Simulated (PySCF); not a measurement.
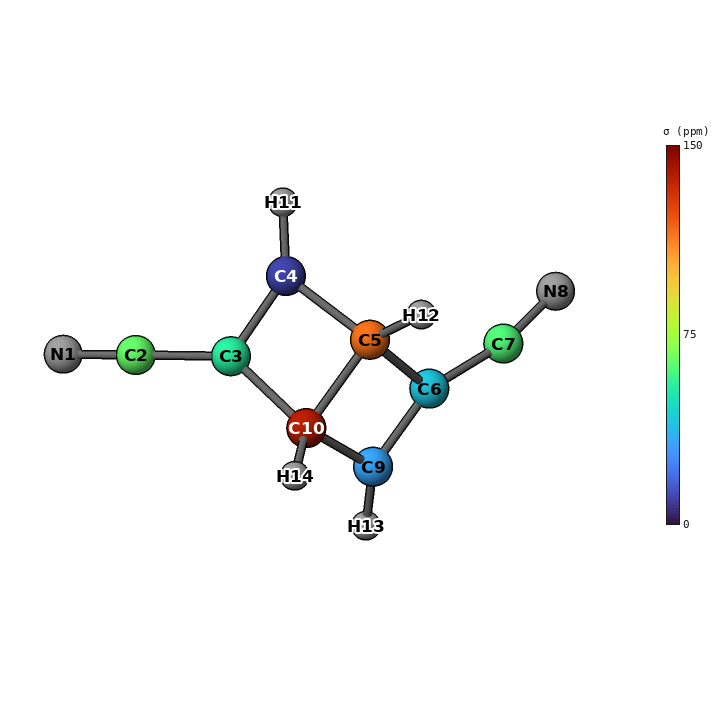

Atoms are coloured by their isotropic NMR shieldings (C only, the others grey). Geometry: a frame of a GFN2-xTB molecular-dynamics simulation, not a minimum. Method: GIAO PBE0/pcSseg-1 NMR shielding, non-relativistic, gas phase (PySCF 2.14.0).

Which C atom is the most shielded (lowest chemical shift)?

C10 (136.8 ppm).

Which C atom is the least shielded (highest chemical shift)?

C4 (10.6 ppm).

How wide is the range of C shifts?

126.2 ppm.

Give the isotropic NMR shieldings of the C atoms atom by atom.

| atom | σ (ppm) |
| --- | --- |
| C2 | 64.5 |
| C3 | 54.7 |
| C4 | 10.6 |
| C5 | 115.2 |
| C6 | 40.6 |
| C7 | 62.0 |
| C9 | 32.3 |
| C10 | 136.8 |

Timing: the PBE0/pcSseg-1 NMR shielding run behind this (14 atoms in its input) took 72 s on one thread (processor not recorded).
